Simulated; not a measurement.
# C2H2BrNSe: an energy map over bond length N1–H7 and angle C2–N1–H7, part 2 of 2

A grid of calculations on C₂H₂BrNSe, SMILES NC1=C(Br)[Se]1, to see where the energy is lowest and how it rises around there.

RKS PBE0-D4/def2-SVP. The steps go on from the part before.

### Step 7. Energy over the grid

225 points were computed. Energies in eV, from the relaxed molecule at the same level:

```csv
"angle C2–N1–H7 (°) ↓, bond length N1–H7 (Å) →",0.870,0.910,0.949,0.988,1.027,1.066,1.105,1.144,1.183,1.222,1.261,1.300,1.339,1.378,1.417
141.9,1.17,0.84,0.65,0.57,0.57,0.63,0.75,0.91,1.09,1.30,1.52,1.75,1.98,2.22,2.45
138.3,1.03,0.69,0.50,0.42,0.42,0.49,0.60,0.76,0.94,1.14,1.36,1.59,1.82,2.06,2.29
134.7,0.91,0.57,0.38,0.30,0.30,0.36,0.47,0.63,0.81,1.01,1.23,1.45,1.69,1.92,2.15
131.1,0.81,0.47,0.28,0.19,0.19,0.25,0.37,0.52,0.70,0.90,1.11,1.34,1.57,1.80,2.04
127.6,0.74,0.40,0.20,0.12,0.11,0.17,0.28,0.43,0.61,0.81,1.03,1.25,1.48,1.71,1.94
124.0,0.68,0.34,0.15,0.06,0.05,0.11,0.22,0.37,0.55,0.74,0.96,1.18,1.41,1.64,1.86
120.4,0.65,0.31,0.12,0.02,0.02,0.07,0.18,0.33,0.50,0.70,0.91,1.13,1.36,1.58,1.81
116.9,0.65,0.31,0.11,0.01,0.00,0.06,0.17,0.31,0.48,0.68,0.89,1.10,1.33,1.55,1.78
113.3,0.67,0.32,0.12,0.03,0.02,0.07,0.17,0.31,0.48,0.68,0.88,1.10,1.32,1.54,1.77
109.7,0.71,0.36,0.16,0.07,0.05,0.10,0.20,0.34,0.51,0.70,0.90,1.12,1.34,1.56,1.78
106.1,0.78,0.43,0.23,0.13,0.11,0.16,0.26,0.39,0.56,0.75,0.95,1.16,1.38,1.59,1.81
102.6,0.88,0.52,0.32,0.21,0.19,0.24,0.33,0.47,0.63,0.81,1.01,1.22,1.43,1.65,1.87
99.0,1.00,0.65,0.43,0.33,0.31,0.35,0.44,0.57,0.73,0.91,1.10,1.31,1.52,1.73,1.94
95.4,1.15,0.79,0.58,0.47,0.44,0.48,0.57,0.69,0.85,1.02,1.22,1.42,1.62,1.83,2.04
91.9,1.33,0.96,0.75,0.63,0.60,0.63,0.72,0.84,0.99,1.16,1.35,1.55,1.75,1.95,2.15
```

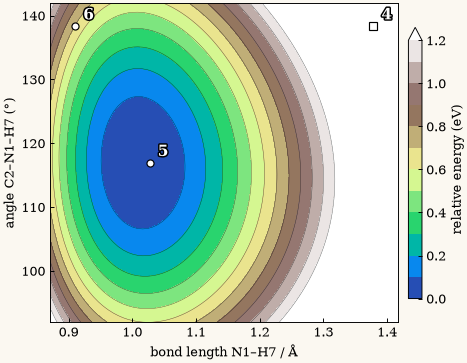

The map; numbers mark the steps of this session that print a point's run. In the figure: filled contours, one colour for all values above the top of the scale.

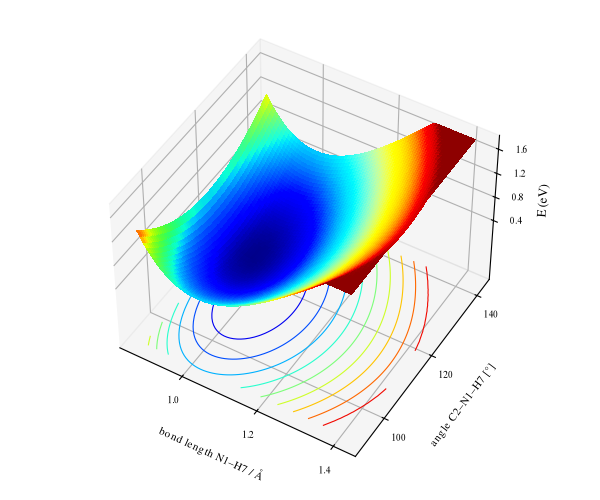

The same map in relief. Drawn: a relief with its contours projected below, the highest walls cut off.

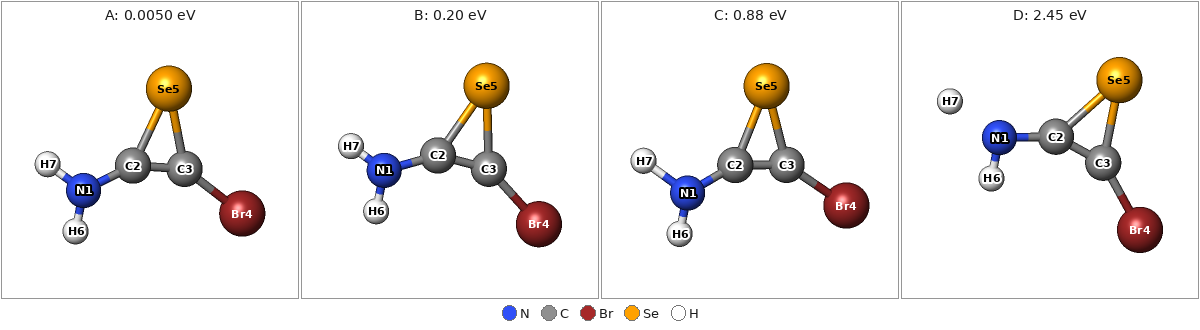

Structures on the grid, at one scale: A at (1.027 Å, 116.9°); B at (0.949 Å, 127.6°); C at (1.261 Å, 113.3°); D at (1.417 Å, 141.9°).

On the same grid, largest force on an atom (eV/Å):

| angle C2–N1–H7 (°) ↓, bond length N1–H7 (Å) → | 0.870 | 0.910 | 0.949 | 0.988 | 1.027 | 1.066 | 1.105 | 1.144 | 1.183 | 1.222 | 1.261 | 1.300 | 1.339 | 1.378 | 1.417 |
| --- | --- | --- | --- | --- | --- | --- | --- | --- | --- | --- | --- | --- | --- | --- | --- |
| 141.9 | 13.0 | 9.0 | 6.1 | 3.9 | 2.4 | 2.7 | 3.7 | 4.5 | 5.1 | 5.6 | 5.9 | 6.1 | 6.1 | 6.1 | 6.1 |
| 138.3 | 12.7 | 8.7 | 5.8 | 3.5 | 2.0 | 2.6 | 3.6 | 4.5 | 5.1 | 5.5 | 5.8 | 6.0 | 6.1 | 6.1 | 6.0 |
| 134.7 | 12.4 | 8.4 | 5.4 | 3.2 | 1.7 | 2.5 | 3.6 | 4.4 | 5.0 | 5.5 | 5.8 | 6.0 | 6.0 | 6.0 | 6.0 |
| 131.1 | 12.0 | 8.1 | 5.1 | 2.8 | 1.4 | 2.4 | 3.5 | 4.3 | 5.0 | 5.4 | 5.7 | 5.9 | 6.0 | 6.0 | 6.0 |
| 127.6 | 11.7 | 7.7 | 4.7 | 2.4 | 1.0 | 2.3 | 3.4 | 4.3 | 4.9 | 5.4 | 5.7 | 5.9 | 5.9 | 5.9 | 5.9 |
| 124.0 | 11.3 | 7.3 | 4.3 | 2.0 | 0.9 | 2.3 | 3.4 | 4.2 | 4.8 | 5.3 | 5.6 | 5.8 | 5.9 | 5.9 | 5.9 |
| 120.4 | 10.9 | 6.9 | 3.9 | 1.6 | 0.7 | 2.2 | 3.3 | 4.2 | 4.8 | 5.2 | 5.6 | 5.7 | 5.8 | 5.9 | 5.8 |
| 116.9 | 10.7 | 6.7 | 3.6 | 1.2 | 0.7 | 2.1 | 3.2 | 4.1 | 4.7 | 5.2 | 5.5 | 5.7 | 5.8 | 5.8 | 5.8 |
| 113.3 | 10.7 | 6.7 | 3.7 | 1.3 | 1.0 | 2.4 | 3.5 | 4.3 | 4.8 | 5.2 | 5.5 | 5.6 | 5.7 | 5.7 | 5.7 |
| 109.7 | 10.8 | 6.8 | 3.8 | 1.4 | 1.5 | 2.8 | 3.9 | 4.6 | 5.2 | 5.6 | 5.8 | 5.9 | 5.9 | 5.9 | 5.8 |
| 106.1 | 10.9 | 6.9 | 3.9 | 1.6 | 1.9 | 3.2 | 4.2 | 5.0 | 5.6 | 5.9 | 6.2 | 6.3 | 6.3 | 6.3 | 6.2 |
| 102.6 | 11.0 | 7.0 | 4.1 | 1.9 | 2.2 | 3.6 | 4.6 | 5.3 | 5.9 | 6.3 | 6.5 | 6.6 | 6.6 | 6.6 | 6.5 |
| 99.0 | 11.1 | 7.2 | 4.2 | 2.1 | 2.6 | 3.9 | 4.9 | 5.7 | 6.2 | 6.6 | 6.8 | 7.0 | 7.0 | 6.9 | 6.9 |
| 95.4 | 11.3 | 7.4 | 4.5 | 2.5 | 2.9 | 4.2 | 5.2 | 6.0 | 6.5 | 6.9 | 7.1 | 7.2 | 7.2 | 7.2 | 7.1 |
| 91.9 | 11.4 | 7.6 | 4.7 | 2.8 | 3.1 | 4.4 | 5.4 | 6.2 | 6.7 | 7.1 | 7.3 | 7.4 | 7.5 | 7.4 | 7.4 |

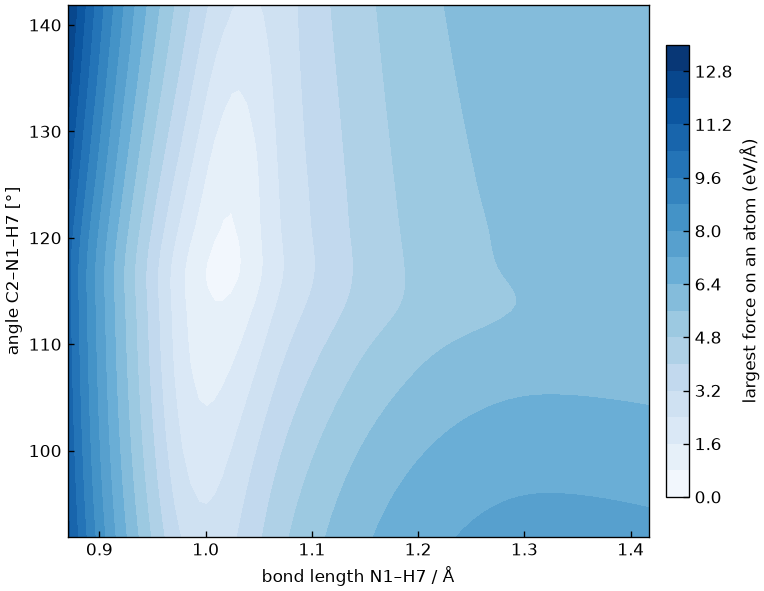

The largest force on an atom over the grid. The picture shows filled contours. Between grid points the surface is interpolated.

The dipole moment (D) at each point:

```
angle C2–N1–H7 (°) ↓, bond length N1–H7 (Å) →  0.870  0.910  0.949  0.988  1.027  1.066  1.105  1.144  1.183  1.222  1.261  1.300  1.339  1.378  1.417
                                        141.9   3.54   3.60   3.65   3.71   3.77   3.82   3.87   3.92   3.96   3.99   4.02   4.04   4.04   4.02   3.98
                                        138.3   3.51   3.56   3.62   3.67   3.72   3.76   3.81   3.85   3.89   3.91   3.94   3.95   3.94   3.92   3.88
                                        134.7   3.48   3.53   3.58   3.62   3.67   3.71   3.75   3.78   3.81   3.84   3.85   3.86   3.85   3.83   3.78
                                        131.1   3.45   3.50   3.54   3.58   3.62   3.66   3.69   3.72   3.75   3.76   3.77   3.77   3.76   3.74   3.69
                                        127.6   3.43   3.47   3.51   3.54   3.58   3.61   3.64   3.66   3.68   3.70   3.70   3.70   3.68   3.65   3.61
                                        124.0   3.40   3.44   3.47   3.51   3.54   3.56   3.59   3.61   3.62   3.63   3.63   3.63   3.61   3.57   3.53
                                        120.4   3.38   3.41   3.44   3.47   3.50   3.52   3.54   3.55   3.57   3.57   3.57   3.56   3.54   3.50   3.45
                                        116.9   3.35   3.38   3.41   3.44   3.46   3.48   3.49   3.51   3.51   3.51   3.51   3.50   3.47   3.44   3.39
                                        113.3   3.33   3.36   3.38   3.40   3.42   3.44   3.45   3.46   3.46   3.46   3.45   3.44   3.41   3.37   3.32
                                        109.7   3.31   3.33   3.35   3.37   3.39   3.40   3.41   3.42   3.42   3.41   3.40   3.38   3.36   3.32   3.27
                                        106.1   3.28   3.30   3.32   3.34   3.35   3.36   3.37   3.38   3.38   3.37   3.36   3.34   3.31   3.27   3.21
                                        102.6   3.26   3.28   3.30   3.31   3.32   3.33   3.34   3.34   3.34   3.33   3.32   3.29   3.26   3.22   3.17
                                         99.0   3.23   3.25   3.27   3.28   3.29   3.30   3.30   3.31   3.30   3.29   3.28   3.25   3.22   3.18   3.13
                                         95.4   3.21   3.22   3.24   3.25   3.26   3.27   3.27   3.27   3.27   3.26   3.24   3.22   3.19   3.15   3.09
                                         91.9   3.18   3.20   3.21   3.22   3.23   3.24   3.24   3.24   3.24   3.23   3.21   3.19   3.16   3.11   3.06
```

### Step 8. What came out

What follows sums up all 2 parts.

| quantity | value |
| --- | --- |
| lowest point | (1.027 Å, 116.9°), 0.0050 eV |
| highest computed point | (1.417 Å, 141.9°), 2.45 eV above the lowest |
| largest force on an atom (eV/Å) | 0.7 at (1.027 Å, 116.9°) to 13.0 at (0.870 Å, 141.9°); 0.7 at the lowest point |
| dipole moment (D) | 3.06 at (1.417 Å, 91.9°) to 4.04 at (1.339 Å, 141.9°); 3.46 at the lowest point |
| time for the whole task | 24 min on 1 thread, shared host |

The lowest computed point is at (1.027 Å, 116.9°), 0.0050 eV from the relaxed molecule at the same level. The grid is coarse, so the lowest point of the scanned range may lie between grid points; coordinates that were held can hide deeper minima. No other kind of well shows on this grid. The highest computed point, (1.417 Å, 141.9°), lies 2.45 eV above the lowest. Round the minimum the two coordinates are nearly uncoupled.

Hardware used for the timed run behind this: one thread of Arm Neoverse V2. The machine was shared with other jobs. The program was a development build.
